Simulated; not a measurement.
# Nudged elastic band, with input and output: C18HF (part 1 of 2)

System: C18HF (slab, 20 atoms in the cell).
Method: DFT PBE, scalar-relativistic, plane waves, PAW, no spin polarisation.

One setting was made poor on purpose. It belongs to a series of runs on one base structure; here: band between the two ends. Figures and captions count atoms from 1; the log counts them from 0 in places.

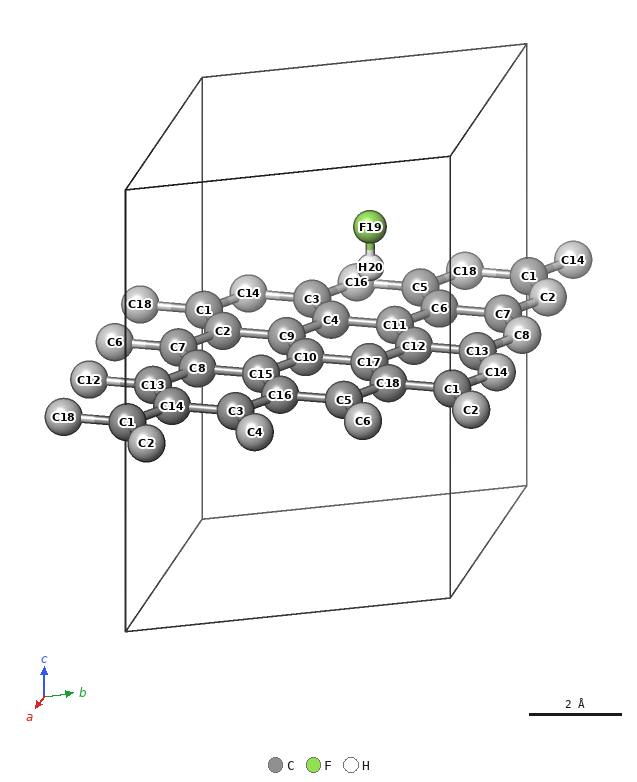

*The structure as given in the input (ball-and-stick view of the cell of the calculation, with the vacuum cut short, seen slightly off an axis; neighbours outside the cell are drawn fainter; atoms are numbered from 1 in the order of the input).*

Near neighbours in the crystal (not all of them lie inside the picture): C has 3 C at 1.41 to 1.44 Å; F has 1 H at 0.94 Å; H has 1 F at 0.94 Å.

The input
```yaml
crystal:
  lattice:
    - [7.398, 0.0, 0.0]
    - [-3.699, 6.406856, 0.0]
    - [0.0, 0.0, 11.0]
  atoms:
    - { symbol: C, position: [-0.00261744, 0.00522852, 0.08396431] }
    - { symbol: C, position: [0.21761952, 0.11570664, 0.08380227] }
    - { symbol: C, position: [-0.00280542, 0.338311, 0.08372181] }
    - { symbol: C, position: [0.21747612, 0.44905787, 0.08380199] }
    - { symbol: C, position: [-0.00254769, 0.67165394, 0.08384276] }
    - { symbol: C, position: [0.2176405, 0.78249032, 0.08372612] }
    - { symbol: C, position: [0.33059578, 0.00498306, 0.08376941] }
    - { symbol: C, position: [0.55086191, 0.11571961, 0.08366299] }
    - { symbol: C, position: [0.33048969, 0.33827033, 0.08382622] }
    - { symbol: C, position: [0.55070063, 0.44873031, 0.08398453] }
    - { symbol: C, position: [0.33048743, 0.67167456, 0.08374558] }
    - { symbol: C, position: [0.55070732, 0.78256288, 0.08393536] }
    - { symbol: C, position: [0.66395993, 0.00510433, 0.08370474] }
    - { symbol: C, position: [0.88423497, 0.11580974, 0.08375669] }
    - { symbol: C, position: [0.66391606, 0.33824802, 0.08368019] }
    - { symbol: C, position: [0.88422398, 0.44903494, 0.08364878] }
    - { symbol: C, position: [0.66381784, 0.67161056, 0.08459343] }
    - { symbol: C, position: [0.88453289, 0.78258344, 0.0843204] }
    - { symbol: F, position: [0.70342651, 0.68288959, 0.3778971] }
    - { symbol: H, position: [0.70284569, 0.68417695, 0.29261553] }
basis:
  ecutwfc: 420.0
kpoints:
  mp_grid: { grid: [2, 2, 1] }
hamiltonian:
  xc: pbe
scf:
  occupations: { method: gaussian, width: 0.02 }
  lower_state_search: "off"
  max_iter: 75
neb:
  images: 2
  f_tol: 0.05
  max_iterations: 50
  order_check: false
  final_atoms:
    - { symbol: C, position: [0.00395118, 0.00059202, 0.0833125] }
    - { symbol: C, position: [0.22798047, 0.11260307, 0.08325726] }
    - { symbol: C, position: [0.00644363, 0.33641156, 0.07778767] }
    - { symbol: C, position: [0.22689544, 0.44732709, 0.07828191] }
    - { symbol: C, position: [0.00644466, 0.66725839, 0.07778972] }
    - { symbol: C, position: [0.22690007, 0.77679142, 0.07826512] }
    - { symbol: C, position: [0.33869854, 0.00102393, 0.08286857] }
    - { symbol: C, position: [0.55742372, 0.10671445, 0.0861685] }
    - { symbol: C, position: [0.33869872, 0.33489497, 0.08289017] }
    - { symbol: C, position: [0.5574365, 0.44793393, 0.08620378] }
    - { symbol: C, position: [0.33533397, 0.6662792, 0.08429138] }
    - { symbol: C, position: [0.55921941, 0.77822146, 0.11357959] }
    - { symbol: C, position: [0.67223456, 0.0022404, 0.08723528] }
    - { symbol: C, position: [0.89195591, 0.11077976, 0.08237284] }
    - { symbol: C, position: [0.67147249, 0.33434981, 0.10737812] }
    - { symbol: C, position: [0.89908627, 0.44816123, 0.08263894] }
    - { symbol: C, position: [0.67224461, 0.66722291, 0.08726008] }
    - { symbol: C, position: [0.89196116, 0.778412, 0.08238316] }
    - { symbol: F, position: [0.55880736, 0.7780737, 0.25876247] }
    - { symbol: H, position: [0.67162612, 0.33433826, 0.21000021] }
```

Run as:
```bash
dft run input.yaml --threads 1 --pin off --max-ram 3072MiB --backend cpu --events-out ev --progress --plain --runs-dir out
```

Output
```
Warning: neb: disabling space-group detection — the band's intermediate images generally break the endpoint symmetry, so no spatial operation reduces the k-mesh or symmetrises the density, except that a semilocal band can use its path's symmetry ahead of convergence; time reversal is kept, so that k and −k are solved as one point where they differ and the mesh holds both, and exact exchange and, on two spinor components, a DFT+U term hold to it where the run has them: on two components no moment then forms, and a state that bears one, which a typed moment (crystal.atoms[].spin; refused beside efield: under a hybrid functional) reaches, can lie lower, under hf by electronvolts; crystal.symmetry.detect: false (a key that needs symmetry detection or time reversal refuses this as the deck is read) with time_reversal: false beside it drops time reversal too
Engine: dft, aarch64-unknown-linux-gnu
Pseudopotentials: kind: paw
Pseudopotential: C, paw, valence charge 4, recommended cutoff 420 eV (normal), C.paw
Pseudopotential: F, paw, valence charge 7, recommended cutoff 420 eV (normal), F.paw
Pseudopotential: H, paw, valence charge 1, recommended cutoff 420 eV (normal), H.paw
Functional definition: PBE
  parameter kappa = 0.804
  parameter beta = 0.06672455060314922
  exchange = pbe_x(kappa = kappa, mu = beta*pi^2/3)
  correlation = pbe_c(beta = beta)
NEB image 0
Crystal: 20 atoms, lattice volume = 521.377 Å³
Basis set: ecut = 420 eV, 10225 PW (Γ), exchange–correlation on 100×100×150 points (8 copies of the dense FFT grid, shifted against one another)
Bands: 60, of which v1, the nominal top of the filled ones, is band 40 counted from 1 (39 counted from 0)
Symmetry: 1 space group operations
k-points: 4
Non-local potential: C, projectors of the file, l = 0: 2, l = 1: 2, l = 2: 1
Non-local potential: F, projectors of the file, l = 0: 2, l = 1: 2, l = 2: 1
Non-local potential: H, projectors of the file, l = 0: 2, l = 1: 1
PAW form: soft (Blöchl's): semilocal exchange-correlation on the pseudo side does not see the compensation charge
PAW one-centre angular grid: C, 110 points (default); XC on 64 Gauss nodes
PAW one-centre angular grid: F, 110 points (default); XC on 64 Gauss nodes
PAW one-centre angular grid: H, 110 points (default); XC on 64 Gauss nodes
Initial density: superposition of atomic densities (neutral atoms: chi_scale 0, normalization atom), corrected by the library's trained network
Initial wavefunctions: pseudopotential atomic-orbital guess
Functional: x = pbe(κ = 0.804, μ = 0.2195149727645171), c = pbe(β = 0.06672455060314922)
SCF iter   1: F=—  HF=-5340.773732 eV  |F-HF|=—  |Δ(HF+E_count)|=         —  Δρ=3.76e-3  dr2=7.52e-2  ethr=1.77e-3  ⟨swp⟩=12.5  Hψ=1467  notcnv=0  defer=22
preconditioner: auto → Resta (q_TF=auto, 1.996 Å⁻¹)  ε∞=2.0  [insulator: Δε(μ)=0.155 eV  Ē_g=14.441 eV  σ=0.020 eV  W_gap=1.00  n_scr=72 (ndim 8)  ℏωp=14.4 eV  f_vac=0.621  D(μ)=0.00/eV (n_scr^D=0)  ε∞_Penn≈2.0  vacuum switching on, ρ_ref=1.5e-2 e/Å³]
SCF iter   2: F=—  HF=-5340.762804 eV  |F-HF|=—  |Δ(HF+E_count)|=   1.09e-2  Δρ=1.94e-3  dr2=1.60e-2  ethr=9.40e-5  ⟨swp⟩=2.2  Hψ=469  notcnv=0  defer=55
SCF iter   3: F=—  HF=-5340.762754 eV  |F-HF|=—  |Δ(HF+E_count)|=   5.02e-5  Δρ=1.05e-3  dr2=5.12e-3  ethr=2.00e-5  ⟨swp⟩=2.2  Hψ=374  notcnv=0  defer=55
SCF iter   4: F=—  HF=-5340.763775 eV  |F-HF|=—  |Δ(HF+E_count)|=   1.02e-3  Δρ=5.22e-4  dr2=1.35e-3  ethr=6.40e-6  ⟨swp⟩=2.5  Hψ=337  notcnv=0  defer=55
SCF iter   5: F=—  HF=-5340.763756 eV  |F-HF|=—  |Δ(HF+E_count)|=   1.87e-5  Δρ=1.22e-4  dr2=5.05e-5  ethr=1.69e-6  ⟨swp⟩=2.5  Hψ=315  notcnv=0  defer=55
SCF iter   6: F=—  HF=-5340.763469 eV  |F-HF|=—  |Δ(HF+E_count)|=   2.87e-4  Δρ=3.38e-5  dr2=6.07e-6  ethr=6.32e-8  ⟨swp⟩=2.2  Hψ=334  notcnv=0  defer=55
SCF iter   7: F=—  HF=-5340.763471 eV  |F-HF|=—  |Δ(HF+E_count)|=   1.87e-6  Δρ=2.39e-5  dr2=4.04e-6  ethr=7.58e-9  ⟨swp⟩=2.0  Hψ=324  notcnv=0  defer=55
SCF iter   8: F=—  HF=-5340.763470 eV  |F-HF|=—  |Δ(HF+E_count)|=   6.00e-7  Δρ=7.19e-6  dr2=1.88e-7  ethr=5.05e-9  ⟨swp⟩=2.0  Hψ=259  notcnv=0  defer=55
SCF iter   9: F=-5340.763471 eV  HF=-5340.763471 eV  |F-HF|=6.72e-9  |Δ(HF+E_count)|=   2.41e-7  Δρ=2.56e-6  dr2=4.43e-8  ethr=1.25e-10  ⟨swp⟩=5.0  Hψ=769  notcnv=0
SCF 1 converged in 9 iterations: F = -5340.763471 eV  dr2 = 4.43e-8
  greatest PAW one-centre occupation: 0.932 electrons in one spin orbital (limit 2), on the F atom at site 18 (counted from 0), in its partial waves of l = 0
NSCF: frozen V_eff on 4 k-points
NEB image 3
SCF iter   1: F=—  HF=-5337.897575 eV  |F-HF|=—  |Δ(HF+E_count)|=         —  Δρ=7.15e-3  dr2=4.14e-1  ethr=1.77e-3  ⟨swp⟩=11.8  Hψ=1560  notcnv=0  defer=44
preconditioner: auto → Resta (q_TF=auto, 1.996 Å⁻¹)  ε∞=2.0  [insulator: Δε(μ)=0.310 eV  Ē_g=14.709 eV  σ=0.020 eV  W_gap=1.00  n_scr=72 (ndim 8)  ℏωp=14.5 eV  f_vac=0.632  D(μ)=0.00/eV (n_scr^D=0)  ε∞_Penn≈2.0  vacuum switching on, ρ_ref=1.6e-2 e/Å³]
SCF iter   2: F=—  HF=-5337.823709 eV  |F-HF|=—  |Δ(HF+E_count)|=   7.39e-2  Δρ=4.03e-3  dr2=9.32e-2  ethr=5.18e-4  ⟨swp⟩=2.2  Hψ=404  notcnv=0  defer=64
SCF iter   3: F=—  HF=-5337.807230 eV  |F-HF|=—  |Δ(HF+E_count)|=   1.65e-2  Δρ=1.61e-3  dr2=9.45e-3  ethr=1.16e-4  ⟨swp⟩=2.0  Hψ=319  notcnv=0  defer=64
SCF iter   4: F=—  HF=-5337.808046 eV  |F-HF|=—  |Δ(HF+E_count)|=   8.17e-4  Δρ=8.56e-4  dr2=3.21e-3  ethr=1.18e-5  ⟨swp⟩=3.0  Hψ=453  notcnv=0  defer=64
SCF iter   5: F=—  HF=-5337.808068 eV  |F-HF|=—  |Δ(HF+E_count)|=   2.14e-5  Δρ=1.77e-4  dr2=9.34e-5  ethr=4.02e-6  ⟨swp⟩=2.2  Hψ=343  notcnv=0  defer=64
SCF iter   6: F=—  HF=-5337.807903 eV  |F-HF|=—  |Δ(HF+E_count)|=   1.64e-4  Δρ=5.57e-5  dr2=1.34e-5  ethr=1.17e-7  ⟨swp⟩=2.2  Hψ=292  notcnv=0  defer=64
SCF iter   7: F=—  HF=-5337.807907 eV  |F-HF|=—  |Δ(HF+E_count)|=   3.44e-6  Δρ=1.68e-5  dr2=1.19e-6  ethr=1.67e-8  ⟨swp⟩=2.0  Hψ=298  notcnv=0  defer=64
SCF iter   8: F=—  HF=-5337.807907 eV  |F-HF|=—  |Δ(HF+E_count)|=   4.38e-7  Δρ=7.33e-6  dr2=2.11e-7  ethr=1.49e-9  ⟨swp⟩=2.0  Hψ=318  notcnv=0  defer=64
SCF iter   9: F=-5337.807907 eV  HF=-5337.807907 eV  |F-HF|=1.32e-8  |Δ(HF+E_count)|=   1.82e-7  Δρ=2.61e-6  dr2=2.87e-8  ethr=1.25e-10  ⟨swp⟩=4.0  Hψ=732  notcnv=0
SCF 2 converged in 9 iterations: F = -5337.807907 eV  dr2 = 2.87e-8
  greatest PAW one-centre occupation: 0.934 electrons in one spin orbital (limit 2), on the F atom at site 18 (counted from 0), in its partial waves of l = 0
NSCF: frozen V_eff on 4 k-points
NEB end point (image 0): max|allowed force component| = 1.719e-2 eV/Å (the criterion of neb.relax_end_points is 1.000e-2)
NEB end point (image 3): max|allowed force component| = 1.096e-2 eV/Å (the criterion of neb.relax_end_points is 1.000e-2)
NEB image 1
SCF iter   1: F=—  HF=-5337.938814 eV  |F-HF|=—  |Δ(HF+E_count)|=         —  Δρ=5.71e-3  dr2=1.88e-1  ethr=1.77e-3  ⟨swp⟩=13.0  Hψ=1638  notcnv=0  defer=26
preconditioner: auto → LDOS  [insulator: Δε(μ)=0.071 eV  Ē_g=14.414 eV  σ=0.020 eV  W_gap=0.99  n_scr=72 (ndim 8)  ℏωp=14.5 eV  f_vac=0.621  D(μ)=1.33/eV (n_scr^D=2)  ε∞_Penn≈2.0  β→1.0]
[...]
preconditioner: auto → Resta (q_TF=auto, 1.996 Å⁻¹)  ε∞=2.0  [insulator: Δε(μ)=0.091 eV  Ē_g=14.296 eV  σ=0.020 eV  W_gap=1.00  n_scr=72 (ndim 8)  ℏωp=14.5 eV  f_vac=0.621  D(μ)=0.16/eV (n_scr^D=0)  ε∞_Penn≈2.0  vacuum switching on, ρ_ref=1.5e-2 e/Å³  β→0.5]
NEB image 2
preconditioner: auto → Resta (q_TF=auto, 1.996 Å⁻¹)  ε∞=2.0  [insulator: Δε(μ)=0.119 eV  Ē_g=14.392 eV  σ=0.020 eV  W_gap=1.00  n_scr=72 (ndim 8)  ℏωp=14.5 eV  f_vac=0.621  D(μ)=0.00/eV (n_scr^D=0)  ε∞_Penn≈2.0  vacuum switching on, ρ_ref=1.5e-2 e/Å³]
preconditioner: auto → LDOS  [insulator: Δε(μ)=0.026 eV  Ē_g=14.269 eV  σ=0.020 eV  W_gap=0.65  n_scr=72 (ndim 8)  ℏωp=14.5 eV  f_vac=0.623  D(μ)=18.22/eV (n_scr^D=134)  ε∞_Penn≈2.0  β→1.0]
NEB iter   1: max|band force component| = 3.989e0 eV/Å  barrier→ = 4.8726 eV  barrier← = 1.9170 eV  Δτ_max = 0.2000 Å  (46 SCF iters)
NEB image 1
Initial density: handed on by an earlier stage of this run
Initial wavefunctions: those handed on with the density
preconditioner: auto → LDOS  [insulator: Δε(μ)=0.068 eV  Ē_g=14.483 eV  σ=0.020 eV  W_gap=0.98  n_scr=72 (ndim 8)  ℏωp=14.5 eV  f_vac=0.624  D(μ)=1.53/eV (n_scr^D=2)  ε∞_Penn≈2.0  β→1.0]
  greatest PAW one-centre occupation: 0.931 electrons in one spin orbital (limit 2), on the F atom at site 18 (counted from 0), in its partial waves of l = 0
NEB image 2
preconditioner: auto → Resta (q_TF=auto, 1.996 Å⁻¹)  ε∞=2.0  [insulator: Δε(μ)=0.211 eV  Ē_g=14.315 eV  σ=0.020 eV  W_gap=1.00  n_scr=72 (ndim 8)  ℏωp=14.5 eV  f_vac=0.624  D(μ)=0.00/eV (n_scr^D=0)  ε∞_Penn≈2.0  vacuum switching on, ρ_ref=1.5e-2 e/Å³]
NEB iter   2: max|band force component| = 3.962e0 eV/Å  barrier→ = 4.1894 eV  barrier← = 1.2338 eV  Δτ_max = 0.2000 Å  (19 SCF iters)
[... from here on the SCF iterations and repeated set-up lines of each step are left out, up to the last step ...]
NEB image 1
NEB image 2
NEB iter   3: max|band force component| = 2.084e0 eV/Å  barrier→ = 3.6889 eV  barrier← = 0.7333 eV  Δτ_max = 0.2000 Å  (20 SCF iters)
NEB image 1
NEB image 2
NEB iter   4: max|band force component| = 3.450e0 eV/Å  barrier→ = 3.6429 eV  barrier← = 0.6873 eV  Δτ_max = 0.1000 Å  (20 SCF iters)
NEB image 1
NEB image 2
NEB iter   5: max|band force component| = 5.813e-1 eV/Å  barrier→ = 3.3675 eV  barrier← = 0.4120 eV  Δτ_max = 0.2000 Å  (18 SCF iters)
NEB image 1
NEB image 2
NEB iter   6: max|band force component| = 5.948e-1 eV/Å  barrier→ = 3.1703 eV  barrier← = 0.2147 eV  Δτ_max = 0.1001 Å  (22 SCF iters)
NEB image 1
NEB image 2
NEB iter   7: max|band force component| = 3.214e-1 eV/Å  barrier→ = 3.0763 eV  barrier← = 0.1207 eV  CI = image 2  Δτ_max = 0.2000 Å  (23 SCF iters)
NEB image 1
NEB image 2
NEB iter   8: max|band force component| = 7.440e-1 eV/Å  barrier→ = 3.0893 eV  barrier← = 0.1338 eV  CI = image 2  Δτ_max = 0.1001 Å  (23 SCF iters)
NEB image 1
NEB image 2
NEB iter   9: max|band force component| = 6.081e-1 eV/Å  barrier→ = 3.1174 eV  barrier← = 0.1618 eV  CI = image 2  Δτ_max = 0.1997 Å  (19 SCF iters)
NEB image 1
NEB image 2
NEB iter  10: max|band force component| = 4.580e-1 eV/Å  barrier→ = 3.1691 eV  barrier← = 0.2135 eV  CI = image 2  Δτ_max = 0.2000 Å  (19 SCF iters)
NEB image 1
NEB image 2
NEB iter  11: max|band force component| = 5.500e-1 eV/Å  barrier→ = 3.2192 eV  barrier← = 0.2637 eV  CI = image 2  Δτ_max = 0.1000 Å  (18 SCF iters)
NEB image 1
NEB image 2
NEB iter  12: max|band force component| = 5.793e-1 eV/Å  barrier→ = 3.2270 eV  barrier← = 0.2714 eV  CI = image 2  Δτ_max = 0.1000 Å  (17 SCF iters)
NEB image 1
NEB image 2
NEB iter  13: max|band force component| = 5.714e-1 eV/Å  barrier→ = 3.2225 eV  barrier← = 0.2670 eV  CI = image 2  Δτ_max = 0.0850 Å  (17 SCF iters)
NEB image 1
NEB image 2
NEB iter  14: max|band force component| = 3.214e-1 eV/Å  barrier→ = 3.1871 eV  barrier← = 0.2315 eV  CI = image 2  Δτ_max = 0.0446 Å  (16 SCF iters)
NEB image 1
NEB image 2
NEB iter  15: max|band force component| = 3.842e-1 eV/Å  barrier→ = 3.1754 eV  barrier← = 0.2199 eV  CI = image 2  Δτ_max = 0.0209 Å  (16 SCF iters)
NEB image 1
NEB image 2
NEB iter  16: max|band force component| = 7.299e-2 eV/Å  barrier→ = 3.1743 eV  barrier← = 0.2187 eV  CI = image 2  Δτ_max = 0.0104 Å  (14 SCF iters)
NEB image 1
preconditioner: auto → Resta (q_TF=auto, 1.996 Å⁻¹)  ε∞=2.0  [insulator: Δε(μ)=0.142 eV  Ē_g=14.209 eV  σ=0.020 eV  W_gap=1.00  n_scr=72 (ndim 8)  ℏωp=14.4 eV  f_vac=0.629  D(μ)=0.00/eV (n_scr^D=0)  ε∞_Penn≈2.0  vacuum switching on, ρ_ref=1.5e-2 e/Å³]
NEB image 2
preconditioner: auto → Resta (q_TF=auto, 1.996 Å⁻¹)  ε∞=2.0  [insulator: Δε(μ)=0.122 eV  Ē_g=14.383 eV  σ=0.020 eV  W_gap=1.00  n_scr=72 (ndim 8)  ℏωp=14.5 eV  f_vac=0.629  D(μ)=0.00/eV (n_scr^D=0)  ε∞_Penn≈2.0  vacuum switching on, ρ_ref=1.5e-2 e/Å³]
NEB image 1
NSCF: frozen V_eff on 4 k-points
NEB image 2
NSCF: frozen V_eff on 4 k-points
the band table was solved once a step of the walk had ended and its energy, with any forces and stress, was formed, with the checks that follow a solve (1343 applications of the Hamiltonian). They found nothing against the state; the energy, forces and stress were not computed again (output.eigenvalues in the input reference)
NEB iter  17: max|band force component| = 3.747e-2 eV/Å  barrier→ = 3.1740 eV  barrier← = 0.2184 eV  CI = image 2  Δτ_max = 0.0000 Å  (14 SCF iters)
```

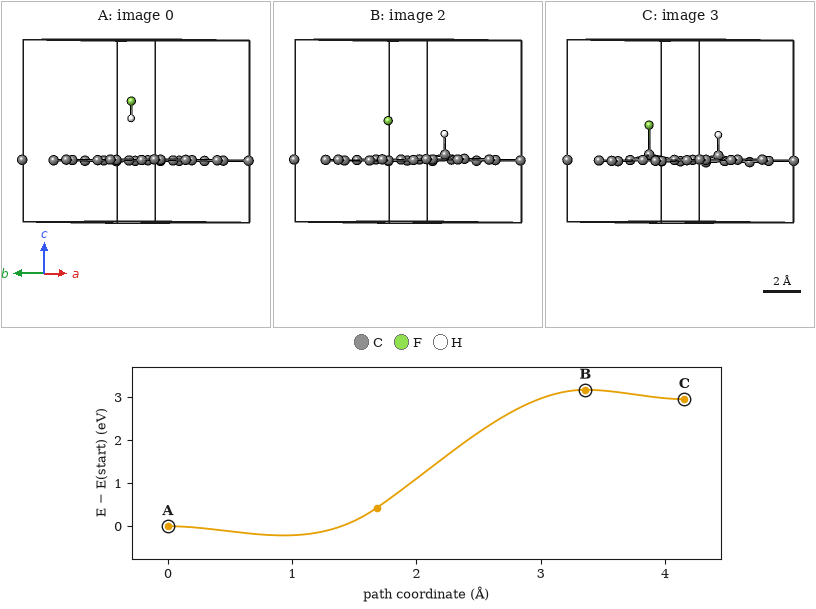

*Images of the last band (counted from 0; ball-and-stick, simulation cell, with the vacuum cut short, seen at an oblique angle) above the energy along the path; the line is a cubic interpolation that uses the forces.*

The highest image is number 2, 3.174 eV above the start and 0.218 eV above the end (the climbing image); the end lies 2.956 eV above the start. The path is 4.16 Å long, and H20 moves most (2.64 Å). The band converged in 17 iterations.

Run time: the PBE path search behind this (20 atoms in its input) needed 4.1 min of wall time on one thread of Arm Neoverse V2, with a peak memory of 0.78 GiB. The host was shared with other jobs. The program was a development build.
